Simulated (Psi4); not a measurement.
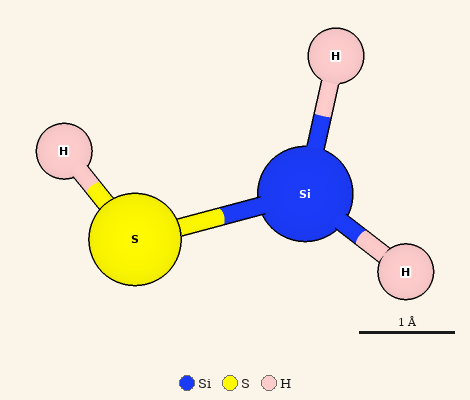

Fig. 1: The structure (ball-and-stick view, seen at a tilt).

# Run report: SiH$_{3}$S, excited-state calculation

- system: SiH$_{3}$S, multiplicity 2
- method: TDDFT (BP86)/6-31+G*, UKS, DKH3 (Psi4 1.11)

The geometry comes from this level: PBE0-D4/def2-TZVP.

The input (input.dat)
```
memory 1.6 GB

molecule m {
  0 2
  Si
  S 1 2.132293
  H 1 1.492481 2 111.39169
  H 1 1.487865 3 110.46229 2 -116.23684
  H 2 1.343675 1 94.74795 4 173.28682
  symmetry c1
}

set {
  basis                   6-31+G*
  reference               uks
  scf_type                pk
  tdscf_states            6
  tdscf_tda               false
  screening               schwarz
  guess                   core
  scf_initial_accelerator ediis
  maxiter                 50
  relativistic            dkh
  dkh_order               3
}

energy_value = energy("td-bp86")
```

Hardware: 1 thread of AMD EPYC (Zen 3), 16 GiB of memory available, shared host.

Run as:
```bash
psi4 -i input.dat -o output.dat -n 1
```

Log
```
Psi4 1.11 release

Relativistic analytic gradients are not implemented yet, re-routing to finite differences.

   => Loading Basis Set <=

    Name: 6-31+G*
    Role: ORBITAL
    Keyword: BASIS

         ---------------------------------------------------------
                                   SCF
                              UKS Reference
                        1 Threads,   1525 MiB Core
         ---------------------------------------------------------

  ==> Geometry <==

    Molecular point group: c1
    Full point group: C1

    Geometry (in Angstrom), charge = 0, multiplicity = 2:

       Center              X                  Y                   Z               Mass
    ------------   -----------------  -----------------  -----------------  -----------------
         SI          -0.002733113150    -0.023570536360    -1.103643697960    27.976926534650
         S           -0.002733113150    -0.023570536360     1.028649302040    31.972071174400
         H           -0.002733113150     1.366091547104    -1.648013819425     1.007825032230
         H            1.247635083071    -0.732655525744    -1.487727165368     1.007825032230
         H           -1.082326732441     0.768622853025     1.139868709630     1.007825032230

  Running in c1 symmetry.

  Rotational constants: A =      2.97637  B =      0.22367  C =      0.21355 [cm^-1]
  Rotational constants: A =  89229.35642  B =   6705.57606  C =   6402.18828 [MHz]
  Nuclear repulsion =   80.927909859448505

  Charge       = 0
  Multiplicity = 2
  Electrons    = 33
  Nalpha       = 17
  Nbeta        = 16

  ==> Algorithm <==

  SCF Algorithm Type is PK.
  DIIS enabled.
  MOM disabled.
  Fractional occupation disabled.
  Guess Type is CORE.
  Energy threshold   = 1.00e-06
  Density threshold  = 1.00e-06
  Integral threshold = 1.00e-12

  ==> Primary Basis <==

  Basis Set: 6-31+G*
    Blend: 6-31+G*
    Number of shells: 26
    Number of basis functions: 52
    Number of Cartesian functions: 52
    Spherical Harmonics?: false
    Max angular momentum: 2

  ==> DFT Potential <==

   => LibXC <=

    Version 7.1.2

   => Composite Functional: BP86 <=

    BP86 GGA Exchange-Correlation Functional

    Deriv               =              1
    GGA                 =           TRUE
    Meta                =          FALSE

    Exchange Hybrid     =          FALSE
    MP2 Hybrid          =          FALSE

   => Exchange Functionals <=

    1.0000     XC_GGA_X_B88

   => Correlation Functionals <=

    1.0000     XC_GGA_C_P86

   => LibXC Density Thresholds  <==

    XC_GGA_C_P86:  1.00E-15
    XC_GGA_X_B88:  1.00E-15

   => Molecular Quadrature <=

    Radial Scheme          =       TREUTLER
    Pruning Scheme         =           NONE
    Nuclear Scheme         =       TREUTLER

    Blocking Scheme        =         OCTREE
    BS radius alpha        =              1
    Pruning alpha          =              1
    Radial Points          =             75
    Spherical Points       =            302
    Total Points           =         110108
    Total Blocks           =            880
    Max Points             =            255
    Max Functions          =             52
    Weights Tolerance      =       1.00E-15

   => Loading Basis Set <=

    Name: (6-31+G* AUX)
    Role: DECON
    Keyword: BASIS_RELATIVISTIC

  ==> Integral Setup <==

  Using in-core PK algorithm.
   Calculation information:
      Number of atoms:                   5
      Number of AO shells:              26
      Number of primitives:             70
      Number of atomic orbitals:        52
      Number of basis functions:        52

      Integral cutoff                 1.00e-12
      Number of threads:                 1

  Performing in-core PK
  Using 1900262 doubles for integral storage.
  We computed 60575 shell quartets total.
  Whereas there are 61776 unique shell quartets.

  ==> DiskJK: Disk-Based J/K Matrices <==

    J tasked:                  Yes
    K tasked:                   No
    wK tasked:                  No
    Memory [MiB]:              994
    Schwarz Cutoff:          1E-12

  Cached 100.0% of DFT collocation blocks in 0.147 [GiB].

    Computing 3-order Douglas-Kroll-Hess integrals.
    Adding Douglas-Kroll-Hess corrections to the potential integrals.
  Minimum eigenvalue in the overlap matrix is 2.6320877474E-03.
  Reciprocal condition number of the overlap matrix is 4.0028495010E-04.
    Using symmetric orthogonalization.

  ==> Pre-Iterations <==

  SCF Guess: Core (One-Electron) Hamiltonian.

   -------------------------------------------------------
    Irrep   Nso     Nmo     Nalpha   Nbeta   Ndocc  Nsocc
   -------------------------------------------------------
     A         52      52      17      16      16       1
   -------------------------------------------------------
    Total      52      52      17      16      16       1
   -------------------------------------------------------

  ==> Iterations <==

                        Total Energy        Delta E     RMS |[F,P]|

   @UKS iter   1:  -673.15827845739307   -6.73158e+02   8.95653e-02 EDIIS/DIIS
   @UKS iter   2:  -676.59236836830848   -3.43409e+00   5.02528e-02 EDIIS/DIIS
   @UKS iter   3:  -684.63332347886194   -8.04096e+00   4.37690e-02 EDIIS/DIIS
   @UKS iter   4:  -689.74480606436487   -5.11148e+00   2.32289e-02 EDIIS/DIIS
   @UKS iter   5:  -690.07551264114136   -3.30707e-01   1.65699e-02 EDIIS/DIIS
   @UKS iter   6:  -690.94371240393571   -8.68200e-01   2.54094e-03 EDIIS/DIIS
   @UKS iter   7:  -690.95582865514302   -1.21163e-02   1.61506e-03 EDIIS/DIIS
   @UKS iter   8:  -690.96142366246704   -5.59501e-03   3.62767e-04 EDIIS/DIIS
   @UKS iter   9:  -690.96168326276393   -2.59600e-04   1.24676e-04 EDIIS/DIIS
   @UKS iter  10:  -690.96172791632125   -4.46536e-05   3.74572e-05 DIIS
   @UKS iter  11:  -690.96173086509725   -2.94878e-06   1.01816e-05 DIIS
   @UKS iter  12:  -690.96173106750632   -2.02409e-07   3.67382e-06 DIIS
   @UKS iter  13:  -690.96173109964627   -3.21400e-08   9.69679e-07 DIIS
  Energy and wave function converged.

  ==> Post-Iterations <==

   Electrons on quadrature grid:
      Nalpha   =   16.9999990880 ; deviation = -9.120e-07
      Nbeta    =   15.9999976445 ; deviation = -2.355e-06
      Ntotal   =   32.9999967325 ; deviation = -3.267e-06

   @Spin Contamination Metric:   1.545031242E-03
   @S^2 Expected:                7.500000000E-01
   @S^2 Observed:                7.515450312E-01
   @S   Expected:                5.000000000E-01
   @S   Observed:                5.000000000E-01

    Orbital Energies [Eh]
    ---------------------

    Alpha Occupied:

       1A    -88.436053     2A    -65.675380     3A     -7.753429
       4A     -5.734807     5A     -5.731448     6A     -5.726281
       7A     -5.117530     8A     -3.508368     9A     -3.506159
      10A     -3.504121    11A     -0.695219    12A     -0.488371
      13A     -0.392181    14A     -0.329401    15A     -0.316175
      16A     -0.264467    17A     -0.185135

    Alpha Virtual:

      18A     -0.040162    19A     -0.028549    20A      0.006329
      21A      0.026172    22A      0.036474    23A      0.037752
      24A      0.041253    25A      0.069276    26A      0.072104
      27A      0.078303    28A      0.085616    29A      0.126518
      30A      0.283642    31A      0.301551    32A      0.304192
      33A      0.321678    34A      0.407448    35A      0.430227
      36A      0.445279    37A      0.494102    38A      0.503602
      39A      0.542099    40A      0.583934    41A      0.614300
      42A      0.637032    43A      0.686410    44A      0.713259
      45A      0.785756    46A      0.796583    47A      0.937899
      48A      1.053880    49A      1.081089    50A      1.162031
      51A      2.810754    52A      3.768516

    Beta Occupied:

       1A    -88.435284     2A    -65.673077     3A     -7.752667
       4A     -5.734308     5A     -5.730430     6A     -5.724682
       7A     -5.114671     8A     -3.504792     9A     -3.502146
      10A     -3.501131    11A     -0.691042    12A     -0.475927
      13A     -0.387898    14A     -0.323504    15A     -0.308582
      16A     -0.252756

    Beta Virtual:

      17A     -0.134097    18A     -0.033732    19A     -0.020936
      20A      0.013742    21A      0.037496    22A      0.041696
      23A      0.044765    24A      0.050324    25A      0.071416
      26A      0.074966    27A      0.081981    28A      0.094034
      29A      0.129593    30A      0.290537    31A      0.309909
      32A      0.314739    33A      0.352982    34A      0.413677
      35A      0.441071    36A      0.460497    37A      0.506341
      38A      0.517108    39A      0.546688    40A      0.619396
      41A      0.639599    42A      0.650570    43A      0.694028
      44A      0.719056    45A      0.792349    46A      0.810882
      47A      0.949018    48A      1.061332    49A      1.091420
      50A      1.168109    51A      2.827076    52A      3.771799

    Final Occupation by Irrep:
              A
    DOCC [    16 ]
    SOCC [     1 ]
    NA   [    17 ]
    NB   [    16 ]

  @UKS Final Energy:  -690.96173109964627

   => Energetics <=

    Nuclear Repulsion Energy =             80.9279098594485049
    One-Electron Energy =               -1115.3890262615977917
    Two-Electron Energy =                 391.2538842155205430
    DFT Exchange-Correlation Energy =     -47.7544989130173931
    Empirical Dispersion Energy =           0.0000000000000000
    VV10 Nonlocal Energy =                  0.0000000000000000
    Total Energy =                       -690.9617310996462720

  UHF NO Occupations:
  HONO-2 :   15  A 1.9998437
  HONO-1 :   16  A 1.9995277
  HONO-0 :   17  A 1.0000000
  LUNO+0 :   18  A 0.0004723
  LUNO+1 :   19  A 0.0001563
  LUNO+2 :   20  A 0.0000712
  LUNO+3 :   21  A 0.0000526

Computation Completed

Properties will be evaluated at   0.000000,   0.000000,   0.000000 [a0]

Properties computed using the SCF density matrix

 Multipole Moments:

 ------------------------------------------------------------------------------------
     Multipole            Electronic (a.u.)      Nuclear  (a.u.)        Total (a.u.)
 ------------------------------------------------------------------------------------

 L = 1.  Multiply by 2.5417464519 to convert [e a0] to [Debye]
 Dipole X            :         -0.4458290            0.1522776           -0.2935513
 Dipole Y            :         -1.0447335            1.3132515            0.2685181
 Dipole Z            :          1.6860721           -1.8679852           -0.1819131
 Magnitude           :                                                    0.4374548

 ------------------------------------------------------------------------------------

	total time  =          4 seconds =       0.07 minutes

******************************************************************************************
**********                               WARNING                                **********
**********       The names of excited state variables changed between 1.5       **********
**********     and 1.6. For a quick solution, remove the symmetry specifier     **********
**********   from the variable name. For full details, see 'Notes on Psivars'   **********
**********                        in the documentation.                         **********
******************************************************************************************

         ---------------------------------------------------------
                         TDSCF excitation energies
         ---------------------------------------------------------

  ==> Options <==

     Residual threshold  : 1.0000e-04
     Initial guess       : denominators
     Reference           : UHF
     Solver type         : RPA (Hamiltonian)

  ==> Requested Excitations <==

      6 singlet states with A symmetry

  ==> Seeking the lowest 6 singlet states with A symmetry

                        Generalized Hamiltonian Solver

  ==> Options <==

    Max number of iterations        = 60
    Eigenvector tolerance           = 1.0000e-04
    Max number of expansion vectors = 1200

  => Iterations <=
                              Max[D[value]]     Max[|R|]   # vectors
  HamiltonianSolver iter   1:   1.92069e-01  1.09403e-01     24
  HamiltonianSolver iter   2:   6.33108e-03  3.88601e-02     30
  HamiltonianSolver iter   3:   4.88153e-04  1.30543e-02     42
  HamiltonianSolver iter   4:   4.56052e-05  4.05359e-03     54
  HamiltonianSolver iter   5:   3.47796e-06  1.46745e-03     66
  HamiltonianSolver iter   6:   3.53438e-07  5.16063e-04     78
  HamiltonianSolver iter   7:   3.16473e-08  1.91073e-04     88
  HamiltonianSolver iter   8:   3.77710e-09  6.81933e-05     94      Converged

******************************************************************************************
**********                               WARNING                                **********
**********  Length-gauge rotatory strengths are **NOT** gauge-origin invariant  **********
******************************************************************************************

                                    Excitation Energy         Total Energy        Oscillator Strength             Rotatory Strength
     #   Sym: GS->ES (Trans)        au              eV              au          au (length)    au (velocity)    au (length)    au (velocity)
    ---- -------------------- --------------- --------------- --------------- --------------- --------------- --------------- ---------------
     1        A->A (1 A)       0.12256         3.33501        -690.83917       0.0281          0.0165         -0.0313         -0.0205
     2        A->A (1 A)       0.14365         3.90881        -690.81809       0.0180          0.0228         -0.0045         -0.0157
     3        A->A (1 A)       0.15496         4.21660        -690.80677       0.0318          0.0359         -0.0061         -0.0079
     4        A->A (1 A)       0.17590         4.78656        -690.78583       0.0254          0.0243          0.0552          0.0589
     5        A->A (1 A)       0.18663         5.07846        -690.77510       0.0089          0.0130          0.0062          0.0218
     6        A->A (1 A)       0.19008         5.17226        -690.77165       0.0224          0.0228          0.0452          0.0423

Contributing excitations and de-excitations
Only contributions with abs(coeff) > 1.00e-01 will be printed:

Excited State    1 (1 A):   0.12256 au   371.77 nm f = 0.0281
Alpha orbitals:
  Sums of squares: Xssq =  3.422811e-02; Yssq =  3.070337e-03; Xssq - Yssq =  3.115778e-02
     17a (a) ->  18a (a)   -0.121247 ( 1.470%)
Beta orbitals:
  Sums of squares: Xssq =  9.699327e-01; Yssq =  1.090517e-03; Xssq - Yssq =  9.688422e-01
     16a (b) ->  17a (b)   -0.980449 (96.128%)

Excited State    2 (1 A):   0.14365 au   317.19 nm f = 0.0180
Alpha orbitals:
  Sums of squares: Xssq =  9.836534e-01; Yssq =  3.675147e-04; Xssq - Yssq =  9.832859e-01
     17a (a) ->  18a (a)   -0.985608 (97.142%)
     17a (a) ->  19a (a)    0.100931 ( 1.019%)
Beta orbitals:
  Sums of squares: Xssq =  1.751383e-02; Yssq =  7.997164e-04; Xssq - Yssq =  1.671411e-02
     16a (b) ->  17a (b)    0.110759 ( 1.227%)

Excited State    3 (1 A):   0.15496 au   294.04 nm f = 0.0318
Alpha orbitals:
  Sums of squares: Xssq =  9.910197e-01; Yssq =  2.764638e-04; Xssq - Yssq =  9.907432e-01
     17a (a) ->  19a (a)    0.988899 (97.792%)
Beta orbitals:
  Sums of squares: Xssq =  9.860552e-03; Yssq =  6.037627e-04; Xssq - Yssq =  9.256790e-03

Excited State    4 (1 A):   0.17590 au   259.03 nm f = 0.0254
Alpha orbitals:
  Sums of squares: Xssq =  2.919165e-02; Yssq =  2.025187e-03; Xssq - Yssq =  2.716646e-02
Beta orbitals:
  Sums of squares: Xssq =  9.734560e-01; Yssq =  6.225098e-04; Xssq - Yssq =  9.728335e-01
     15a (b) ->  17a (b)    0.979867 (96.014%)

Excited State    5 (1 A):   0.18663 au   244.14 nm f = 0.0089
Alpha orbitals:
  Sums of squares: Xssq =  1.612997e-01; Yssq =  1.280454e-03; Xssq - Yssq =  1.600193e-01
     17a (a) ->  20a (a)   -0.385624 (14.871%)
Beta orbitals:
  Sums of squares: Xssq =  8.404460e-01; Yssq =  4.652490e-04; Xssq - Yssq =  8.399807e-01
     14a (b) ->  17a (b)   -0.912523 (83.270%)

Excited State    6 (1 A):   0.19008 au   239.71 nm f = 0.0224
Alpha orbitals:
  Sums of squares: Xssq =  8.379249e-01; Yssq =  3.848225e-04; Xssq - Yssq =  8.375400e-01
     17a (a) ->  20a (a)   -0.907848 (82.419%)
Beta orbitals:
  Sums of squares: Xssq =  1.629525e-01; Yssq =  4.925368e-04; Xssq - Yssq =  1.624600e-01
     14a (b) ->  17a (b)    0.384612 (14.793%)

******************************************************************************************
**********                               WARNING                                **********
**********       The names of excited state variables changed between 1.5       **********
**********     and 1.6. For a quick solution, remove the symmetry specifier     **********
**********   from the variable name. For full details, see 'Notes on Psivars'   **********
**********                        in the documentation.                         **********
******************************************************************************************

    Psi4 run time: 0:00:25.77
```

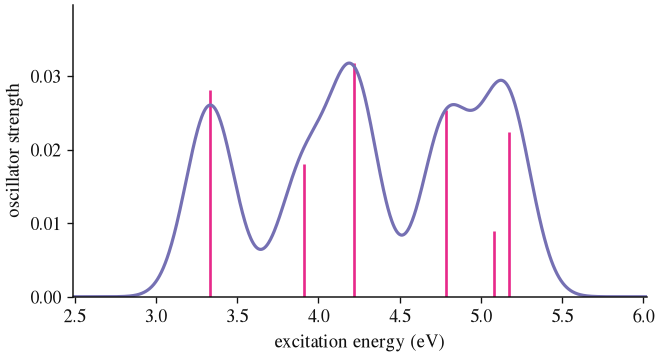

Fig. 2: Computed excitations as sticks (degenerate states added up, dark ones marked on the axis), with a Gaussian envelope of 0.35 eV full width at half maximum, scaled to the tallest. Of the 6 states the lowest lies at 3.34 eV (f = 0.028); the strongest line is at 4.22 eV, or 294 nm (f = 0.032).

Results in brief

- outcome: converged
- total energy: −690.961731 hartree
- basis functions: 52
- ⟨S²⟩: 0.752
- dipole moment: 1.11 D
- lowest excitation: 3.34 eV
- wall time: 27 s
- peak memory: 0.39 GiB

Notes

Settings noted for this run: screening set to schwarz; guess set to core; scf_initial_accelerator set to ediis.
